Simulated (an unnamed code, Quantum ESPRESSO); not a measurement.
# Conductance against width: vacuum gaps between two Al(100) faces, part 3 of 6

How fast does transmission decay with width? The series: vacuum gaps between two Al(100) faces.

Quantum ESPRESSO 7.5; plane-wave DFT, PBE, GBRV ultrasoft pseudopotentials; cross-check by the unnamed code with PAW datasets.

So far. Step 2 (Self-consistent run, 3 Å): The run needed 26 iterations to bring the estimated error under 1e-07 Ry; the largest force on any atom, held or free, is 0.60 eV/Å.

**4. Cross-check with the unnamed code, 3 Å**

A second code with its own PAW datasets, on the same atoms.

Level of this step: plane-wave DFT, PBE, unnamed-code PAW (unnamed code).

input.yaml

```yaml
crystal:
  lattice:
    - [2.856711396, 0.0, 0.0]
    - [0.0, 2.856711396, 0.0]
    - [0.0, 0.0, 25.22]
  atoms:
    - { symbol: Al, position: [0.0, 0.0, 0.0] }
    - { symbol: Al, position: [0.5, 0.5, 0.0800951626] }
    - { symbol: Al, position: [0.0, 0.0, 0.1601903251] }
    - { symbol: Al, position: [0.5, 0.5, 0.2402854877] }
    - { symbol: Al, position: [0.0, 0.0, 0.3203806503] }
    - { symbol: Al, position: [0.5, 0.5, 0.4004758128] }
    - { symbol: Al, position: [0.0, 0.0, 0.5194290246] }
    - { symbol: Al, position: [0.5, 0.5, 0.5995241872] }
    - { symbol: Al, position: [0.0, 0.0, 0.6796193497] }
    - { symbol: Al, position: [0.5, 0.5, 0.7597145123] }
    - { symbol: Al, position: [0.0, 0.0, 0.8398096749] }
    - { symbol: Al, position: [0.5, 0.5, 0.9199048374] }
kpoints:
  mp_grid: { grid: [8, 8, 1] }
hamiltonian:
  xc: pbe
scf:
  occupations: { method: fermi_dirac, width: 0.1 }
  convergence: { dr2_threshold: 1.0e-08 }
output:
  transmission: { leads: [[0, 2]], e_range: [-0.4, 0.4], de: 0.4, kmesh: [16, 16] }
  write_potential: true
  write_density: true
  volumetric_format: npy
```

The run is started by

```sh
$ dft run input.yaml --threads 4 --pin off --max-ram 8192MiB --backend cpu --events-out ev --progress --plain --runs-dir out
```

Numbers of over 12 decimals in the logs are rounded to 6 here.

Log:

```text
Engine: dft, aarch64-unknown-linux-gnu
Pseudopotentials: kind: paw
Pseudopotential: Al, paw, valence charge 3, recommended cutoff 420 eV (normal), Al.paw
Functional definition: PBE
  parameter kappa = 0.804
  parameter beta = 0.066725
  exchange = pbe_x(kappa = kappa, mu = beta*pi^2/3)
  correlation = pbe_c(beta = beta)
Crystal: 12 atoms, lattice volume = 205.815 Å³
Basis set: ecut = 420 eV, 4041 PW (Γ)
Bands: 30, of which v1, the nominal top of the filled ones, is band 18 counted from 1 (17 counted from 0)
Symmetry: 16 space group operations
Space group: P4/nmm (ITA 129), of the structure as read, at distance tolerance 5.9e-5 Å
k-points: 15 of 64
Non-local potential: Al, projectors of the file, l = 0: 2, l = 1: 2, l = 2: 1
PAW form: soft (Blöchl's): semilocal exchange-correlation on the pseudo side does not see the compensation charge
PAW one-centre angular grid: Al, 110 points (default); XC on 64 Gauss nodes
Initial density: superposition of atomic densities (neutral atoms: chi_scale 0, normalization atom), corrected by the library's trained network
Initial wavefunctions: pseudopotential atomic-orbital guess
Functional: x = pbe(κ = 0.804, μ = 0.219515), c = pbe(β = 0.066725)
SCF iter   1: F=—  HF=-6449.569974 eV  |F-HF|=—  |Δ(HF+E_count)|=         —  Δρ=1.70e-3  dr2=1.90e-1  ethr=1.77e-3  ⟨swp⟩=7.1  Hψ=2371  notcnv=0
preconditioner: auto → Kerker (q_TF=auto, 2.040 Å⁻¹)  [metal: Δε(μ)=0.101 eV  Ē_g=6.928 eV  σ=0.100 eV  W_gap=0.25  n_scr=16 (ndim 8)  ℏωp=15.5 eV  f_vac=0.000  D(μ)=4.65/eV (n_scr^D=16)]
SCF iter   2: F=—  HF=-6449.565542 eV  |F-HF|=—  |Δ(HF+E_count)|=   4.43e-3  Δρ=9.12e-4  dr2=4.44e-2  ethr=5.27e-4  ⟨swp⟩=1.0  Hψ=570  notcnv=0  defer=2
SCF iter   3: F=—  HF=-6449.563678 eV  |F-HF|=—  |Δ(HF+E_count)|=   1.86e-3  Δρ=1.25e-4  dr2=8.79e-5  ethr=1.23e-4  ⟨swp⟩=1.1  Hψ=426  notcnv=0  defer=2
SCF iter   4: F=—  HF=-6449.563700 eV  |F-HF|=—  |Δ(HF+E_count)|=   2.13e-5  Δρ=2.83e-5  dr2=4.16e-6  ethr=2.44e-7  ⟨swp⟩=2.5  Hψ=673  notcnv=0  defer=2
SCF iter   5: F=—  HF=-6449.563688 eV  |F-HF|=—  |Δ(HF+E_count)|=   1.14e-5  Δρ=5.00e-6  dr2=8.31e-8  ethr=1.15e-8  ⟨swp⟩=1.7  Hψ=591  notcnv=0  defer=3
SCF iter   6: F=-6449.563688 eV  HF=-6449.563688 eV  |F-HF|=4.05e-10  |Δ(HF+E_count)|=   8.13e-9  Δρ=1.25e-6  dr2=3.63e-9  ethr=2.78e-11  ⟨swp⟩=7.1  Hψ=1448  notcnv=0
SCF 1 converged in 6 iterations: F = -6449.563688 eV  dr2 = 3.63e-9
  greatest PAW one-centre occupation: 0.464 electrons in one spin orbital (limit 2), on the Al atom at site 6 (counted from 0), in its partial waves of l = 0
transmission: 147 of 1440 steps passed
transmission: 288 of 1440 steps passed
[...]
transmission: 1440 of 1440 steps passed
SCF converged after 6 iterations
Free energy (F): -6449.563688 eV
Harris-Foulkes:  -6449.563688 eV  (|F-HF|=4.05e-10)
Internal energy: -6449.404401 eV  (E = F + TS)
E sigma→0 (E₀):  -6449.484045 eV
Entropy (-TS):   -0.159287 eV (-13.274 meV/atom)
Fermi energy:    7.474203 eV
--- Per-component energies (eV) ---
  E_band       = 114.328402
  E_kinetic    = 269.265551
  E_local      = 25.027908  (includes V_loc(G=0)·N_el)
  E_nonlocal   = 123.953592
  E_hartree    = 42.280136
  E_xc         = -474.731667
  E_vxc        = -344.763008  (∫ρ·V_xc dr)
  E_paw        = -5607.787076  (= ΣΔE_a)
  E_vpaw       = -43.715819  (= ΣTr[D̂ρ^β])
  E_aug_tail   = -0.000026  (compensation charges beyond the density's cutoff)
  E_ewald      = -827.412819
  E_smearing   = -0.159287  (= −TS)
  E_closure    = 0.000000  (closes the sum)
  Σ components = -6449.563688   (vs F -6449.563688, Δ=0.00e0)
--- Band table (eV; the first three rows and the last of 15) ---
  k-point 0: bands = [... 14 lower, 8.0719, 10.9344, 11.2149, 12.7913, 12.9768, 13.1627, 13.1627, 13.2355, ... 8 higher]
  k-point 1: bands = [... 14 lower, 8.3209, 9.6379, 9.8225, 10.0220, 10.4350, 10.8267, 11.2201, 11.4881, ... 8 higher]
  k-point 2: bands = [... 14 lower, 6.5246, 6.7170, 7.1400, 7.5160, 8.2524, 8.6779, 8.7938, 9.1775, ... 8 higher]
  k-point 14: bands = [... 14 lower, 6.4007, 6.4007, 6.5719, 6.5719, 6.8346, 6.8346, 7.0729, 7.0729, ... 8 higher]
--- Transmission ---
  basis      : 69 plane waves across, 32 finite elements along
  points     : 45, standing for a mesh of 16 x 16
  energies   : 3 from -0.400000 to 0.400000 eV about the Fermi level, 0.400000 eV apart; the leads are filled to 0.000000 eV, and channels, transmission and decay are at 0.000000 eV
  crystal 0  : Al2, at the sites [0, 2], period 4.0400 Å, over 24.24 Å; its Hamiltonian steps by up to 22.3 meV
    offset         : up to 0.0000 Å between an atom of the period and one for which it stands
    channels       : 1.503906e0 a spin
    conductance    : none, the energies end too early or step too widely for 300 K: set another output.transmission.e_range or a lower de, or, where they end at an eighth of basis.ecutwfc, a higher one
    slowest decay  : 0.0197 /Å at (0.5000, 0.4375)
  junction   : crystal 0 to crystal 0, -0.31 to 20.87 Å
    transmission   : 7.533678e-1 a spin
    conductance    : none, the energies end too early or step too widely for 300 K: set another output.transmission.e_range or a lower de, or, where they end at an eighth of basis.ecutwfc, a higher one
```

The job ended after 23 s (4 threads of Arm Neoverse N1, shared host; peak memory 0.49 GiB).

Numbers from this step:

```
free energy                                  : -6449.5637 eV
energy at zero smearing                      : -6449.4840 eV
smearing term TS                             : 0.1593 eV
Fermi energy                                 : 7.474 eV
symmetry operations                          : 16
transmission at the Fermi level, one spin    : 0.7534
step of the lead's Hamiltonian over a period : 22.3 meV
```

Per spin; mean over the k mesh across the current. Transmission, zone mean against energy, zero at the Fermi level:

| energy (eV) | transmission, zone mean |
| --- | --- |
| -0.400 | 0.734 |
| 0.000 | 0.753 |
| 0.400 | 0.858 |

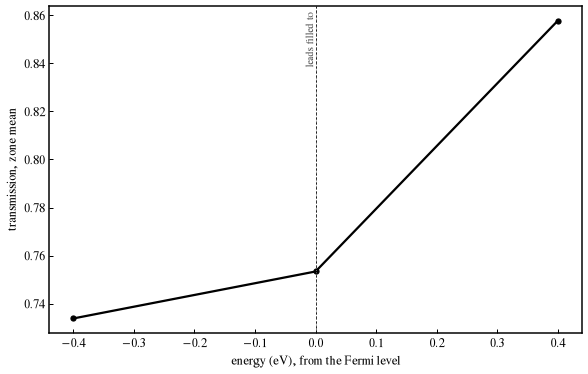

Transmission, zone mean, plotted against energy.

Per spin; mean over the k mesh across the current. Table of open channels, zone mean by energy, zero at the Fermi level:

```
energy (eV)  open channels, zone mean
     -0.400                      1.55
      0.000                      1.50
      0.400                      1.75
```

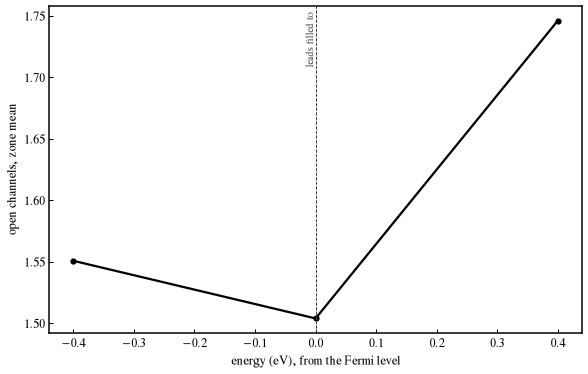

Open channels, zone mean, plotted against energy.

The unnamed code finds T = 0.753 against pwcond's 0.750.

**5. Self-consistent run, 4 Å**

Level of this step: plane-wave DFT, PBE, GBRV ultrasoft pseudopotentials (Quantum ESPRESSO 7.5).

j1.scf.in

```
&control
  prefix = 'j1.scf'
  outdir = './out'
  pseudo_dir = './pseudo'
  calculation = 'scf'
  tprnfor = .true.
/
&system
  ibrav = 0
  nat = 12
  ntyp = 1
  ecutwfc = 40
  ecutrho = 200
  occupations = 'smearing'
  smearing = 'mv'
  degauss = 0.01
/
&electrons
  conv_thr = 1e-07
  mixing_beta = 0.25
  electron_maxstep = 120
  mixing_mode = 'local-TF'
/
ATOMIC_SPECIES
  Al  26.9815  al_pbe_v1.uspp.F.UPF
CELL_PARAMETERS angstrom
  2.85671139599365 0.00000000000000 0.00000000000000
  0.00000000000000 2.85671139599365 0.00000000000000
  0.00000000000000 0.00000000000000 26.22000000000000
ATOMIC_POSITIONS crystal
  Al  0.000000000000 0.000000000000 0.000000000000
  Al  0.500000000000 0.500000000000 0.077040427155
  Al  0.000000000000 0.000000000000 0.154080854310
  Al  0.500000000000 0.500000000000 0.231121281465
  Al  0.000000000000 0.000000000000 0.308161708619
  Al  0.500000000000 0.500000000000 0.385202135774
  Al  0.000000000000 0.000000000000 0.537757437071
  Al  0.500000000000 0.500000000000 0.614797864226
  Al  0.000000000000 0.000000000000 0.691838291381
  Al  0.500000000000 0.500000000000 0.768878718535
  Al  0.000000000000 0.000000000000 0.845919145690
  Al  0.500000000000 0.500000000000 0.922959572845
K_POINTS automatic
  8 8 1 0 0 0
```

The run is started by

```sh
$ OMP_NUM_THREADS=1 mpirun -n 4 pw.x -nk 4 -in j1.scf.in > j1.scf.out
```

Log:

```text
[banner, memory and clock lines left out]
Program PWSCF v.7.5 starts
[...]
Message from routine setup:
[...]
number of electrons       =        36.00
     number of Kohn-Sham states=           22
     kinetic-energy cutoff     =      40.0000  Ry
     charge density cutoff     =     200.0000  Ry
[...]
number of k points=    15  Marzari-Vanderbilt smearing, width (Ry)=  0.0100
[...]
Dense  grid:    68791 G-vectors     FFT dimensions: (  25,  25, 225)
[...]
Starting wfcs are   48 randomized atomic wfcs
[...]
estimated scf accuracy    <       0.87293071 Ry
[...]
estimated scf accuracy    <       0.60210644 Ry
[...]
estimated scf accuracy    <       0.00756064 Ry
[...]
estimated scf accuracy    <       0.01366262 Ry
[...]
estimated scf accuracy    <       0.01111541 Ry
[...]
negative rho (up, down):  1.147E-05 0.000E+00
[...]
estimated scf accuracy    <       0.00420767 Ry
[...]
negative rho (up, down):  5.786E-06 0.000E+00
[...]
estimated scf accuracy    <       0.00176075 Ry
[...]
estimated scf accuracy    <       0.00081659 Ry
[...]
estimated scf accuracy    <       0.00009734 Ry
[...]
estimated scf accuracy    <       0.00128034 Ry
[...]
estimated scf accuracy    <       0.00070658 Ry
[...]
estimated scf accuracy    <       0.00001009 Ry
[...]
estimated scf accuracy    <       0.00008437 Ry
[...]
estimated scf accuracy    <       0.00004855 Ry
[...]
estimated scf accuracy    <       0.00000087 Ry
[...]
estimated scf accuracy    <       0.00000889 Ry
[...]
estimated scf accuracy    <       0.00000219 Ry
[...]
estimated scf accuracy    <       0.00000173 Ry
[...]
estimated scf accuracy    <       0.00000125 Ry
[...]
estimated scf accuracy    <       0.00000022 Ry
[...]
the Fermi energy is     7.0246 ev
!    total energy              =     -80.42368454 Ry
     estimated scf accuracy    <          4.8E-09 Ry
     smearing contrib. (-TS)   =      -0.00094949 Ry
     internal energy E=F+TS    =     -80.42273505 Ry
[...]
one-electron contribution =       9.01579497 Ry
     hartree contribution      =      12.32605976 Ry
     xc contribution           =     -51.31591009 Ry
     ewald contribution        =     -50.44867968 Ry
     convergence has been achieved in  21 iterations
[...]
Total force =     0.020302     Total SCF correction =     0.000126
[...]
```

Read from the output:

- free energy: -1094.2200 eV
- Fermi energy: 7.025 eV

**6. The open system, 4 Å**

j1.cond.in

```
&inputcond
  outdir = './out'
  prefixt = 'j1.scf'
  tran_file = 'j1.cond.dat'
  bdl = 2.8284271247
  bds = 9.1783860409
  ikind = 1
  ewind = 4.0
  epsproj = 1e-05
  nz1 = 7
  energy0 = 0.4
  denergy = -0.4
/
45
  0.00000000 0.00000000 0.00390625
  0.00000000 0.06250000 0.01562500
  0.00000000 0.12500000 0.01562500
  0.00000000 0.18750000 0.01562500
  0.00000000 0.25000000 0.01562500
  0.00000000 0.31250000 0.01562500
  0.00000000 0.37500000 0.01562500
  0.00000000 0.43750000 0.01562500
  0.00000000 0.50000000 0.00781250
  0.06250000 0.06250000 0.01562500
  0.06250000 0.12500000 0.03125000
  0.06250000 0.18750000 0.03125000
  0.06250000 0.25000000 0.03125000
  0.06250000 0.31250000 0.03125000
  0.06250000 0.37500000 0.03125000
  0.06250000 0.43750000 0.03125000
  0.06250000 0.50000000 0.01562500
  0.12500000 0.12500000 0.01562500
  0.12500000 0.18750000 0.03125000
  0.12500000 0.25000000 0.03125000
  0.12500000 0.31250000 0.03125000
  0.12500000 0.37500000 0.03125000
  0.12500000 0.43750000 0.03125000
  0.12500000 0.50000000 0.01562500
  0.18750000 0.18750000 0.01562500
  0.18750000 0.25000000 0.03125000
  0.18750000 0.31250000 0.03125000
  0.18750000 0.37500000 0.03125000
  0.18750000 0.43750000 0.03125000
  0.18750000 0.50000000 0.01562500
  0.25000000 0.25000000 0.01562500
  0.25000000 0.31250000 0.03125000
  0.25000000 0.37500000 0.03125000
  0.25000000 0.43750000 0.03125000
  0.25000000 0.50000000 0.01562500
  0.31250000 0.31250000 0.01562500
  0.31250000 0.37500000 0.03125000
  0.31250000 0.43750000 0.03125000
  0.31250000 0.50000000 0.01562500
  0.37500000 0.37500000 0.01562500
  0.37500000 0.43750000 0.03125000
  0.37500000 0.50000000 0.01562500
  0.43750000 0.43750000 0.01562500
  0.43750000 0.50000000 0.01562500
  0.50000000 0.50000000 0.00390625
3
```

The run is started by

```sh
$ OMP_NUM_THREADS=1 mpirun -n 4 pwcond.x -in j1.cond.in > j1.cond.out
```

Log:

```text
[banner, memory and clock lines left out]
Program PWCOND v.7.5 starts
[citation notice left out]

[...]
./out/j1.scf.save/

     IMPORTANT: XC functional enforced from input :
     Exchange-correlation= PBE
                           (   1   4   3   4   0   0   0)
     Any further DFT definition will be discarded
     Please, verify this is what you really want

     Reading collected, re-writing distributed wavefunctions

===== INPUT FILE containing all the regions =====

     GEOMETRY:

     lattice parameter (alat)  =       5.3984  a.u.
[...]
2 -->     3     0.00000     0.00000
    2 -->     4     0.00000     0.00000
   Total T_j, R_j =    0.00804  0.99196

    3 -->     1     0.00000     0.00000
    3 -->     2     0.00000     0.00000
    3 -->     3     0.00299     0.99701
    3 -->     4     0.00000     0.00000
   Total T_j, R_j =    0.00299  0.99701

    4 -->     1     0.00000     0.00000
    4 -->     2     0.00000     0.00000
    4 -->     3     0.00000     0.00000
    4 -->     4     0.00286     0.99714
   Total T_j, R_j =    0.00286  0.99714

E-Ef(ev), T(x2 spins) =   -0.4000000   0.0438408
   T_tot     0.40000      0.44923E+00
   T_tot     0.00000      0.36420E+00
   T_tot    -0.40000      0.30329E+00

[...]
```

Read from the output:

```
transmission at the Fermi level, one spin : 0.1821
conductance                               : 0.1821 G₀
```

Per spin; mean over the k mesh across the current. Transmission, zone mean against energy, zero at the Fermi level:

```csv
energy (eV),"transmission, zone mean"
-0.400,0.152
0.000,0.182
0.400,0.225
```

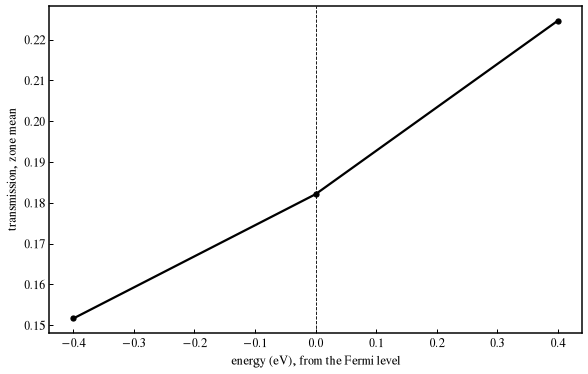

Transmission, zone mean, plotted against energy.

T goes from 0.750 to 0.182, a factor of 4.1.

**7. The same in the unnamed code, 4 Å**

Level of this step: plane-wave DFT, PBE, unnamed-code PAW (unnamed code).

input.yaml

```yaml
crystal:
  lattice:
    - [2.856711396, 0.0, 0.0]
    - [0.0, 2.856711396, 0.0]
    - [0.0, 0.0, 26.22]
  atoms:
    - { symbol: Al, position: [0.0, 0.0, 0.0] }
    - { symbol: Al, position: [0.5, 0.5, 0.0770404272] }
    - { symbol: Al, position: [0.0, 0.0, 0.1540808543] }
    - { symbol: Al, position: [0.5, 0.5, 0.2311212815] }
    - { symbol: Al, position: [0.0, 0.0, 0.3081617086] }
    - { symbol: Al, position: [0.5, 0.5, 0.3852021358] }
    - { symbol: Al, position: [0.0, 0.0, 0.5377574371] }
    - { symbol: Al, position: [0.5, 0.5, 0.6147978642] }
    - { symbol: Al, position: [0.0, 0.0, 0.6918382914] }
    - { symbol: Al, position: [0.5, 0.5, 0.7688787185] }
    - { symbol: Al, position: [0.0, 0.0, 0.8459191457] }
    - { symbol: Al, position: [0.5, 0.5, 0.9229595728] }
kpoints:
  mp_grid: { grid: [8, 8, 1] }
hamiltonian:
  xc: pbe
scf:
  occupations: { method: fermi_dirac, width: 0.1 }
  convergence: { dr2_threshold: 1.0e-08 }
output:
  transmission: { leads: [[0, 2]], e_range: [-0.4, 0.4], de: 0.4, kmesh: [16, 16] }
  write_potential: true
  write_density: true
  volumetric_format: npy
  elf: true
```

The run is started by

```sh
$ dft run input.yaml --threads 4 --pin off --max-ram 8192MiB --backend cpu --events-out ev --progress --plain --runs-dir out
```

Log:

```text
[...]
Crystal: 12 atoms, lattice volume = 213.976 Å³
Basis set: ecut = 420 eV, 4187 PW (Γ)
Bands: 30, of which v1, the nominal top of the filled ones, is band 18 counted from 1 (17 counted from 0)
Symmetry: 16 space group operations
[...]
k-points: 15 of 64
[...]
k-point 14: bands = [... 14 lower, 5.9775, 5.9775, 6.0914, 6.0914, 6.3734, 6.3734, 6.7532, 6.7532, ... 8 higher]
--- Transmission ---
  basis      : 69 plane waves across, 33 finite elements along
  points     : 45, standing for a mesh of 16 x 16
[...]
channels       : 1.503906e0 a spin
[...]
slowest decay  : 0.0270 /Å at (0.5000, 0.4375)
  junction   : crystal 0 to crystal 0, -0.31 to 21.87 Å
    transmission   : 1.748077e-1 a spin
[...]
[key lines of the parts left out:]
SCF converged after 8 iterations
Free energy (F): -6449.196948 eV
Fermi energy:    7.041265 eV
```

The job ended after 24 s (4 threads; peak memory 0.5 GiB).

Read from the output:

| Item | Value |
| --- | --- |
| free energy | -6449.1969 eV |
| energy at zero smearing | -6449.1075 eV |
| smearing term TS | 0.1790 eV |
| Fermi energy | 7.041 eV |
| transmission at the Fermi level, one spin | 0.1748 |
| step of the lead's Hamiltonian over a period | 33.7 meV |

Per spin; mean over the k mesh across the current. The transmission, zone mean by energy, zero at the Fermi level:

```
energy (eV)  transmission, zone mean
     -0.400                    0.145
      0.000                    0.175
      0.400                    0.224
```

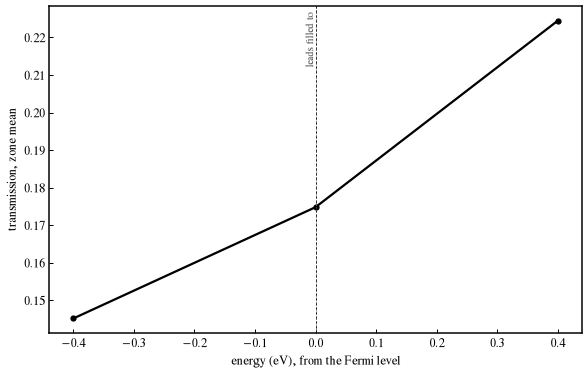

Transmission, zone mean, plotted against energy.

The unnamed code finds T = 0.175 against pwcond's 0.182.

(Part 3 of 6 ends here.)

[Logs are printed without paths, hosts, clocks, repeated set-up lines and the standing remarks that a program may print on its own settings, such as how far it seeks lower states.]

[Hosts, paths, dates, database ids (printed as entryN), source tags and the programs' standing remarks are cut or masked in the printed files.]

[Maps of the electrostatic potential energy from the unnamed code leave out the sawtooth potential of an applied field or a dipole correction, so their vacuum need not be flat; planar profiles and work functions include it.]
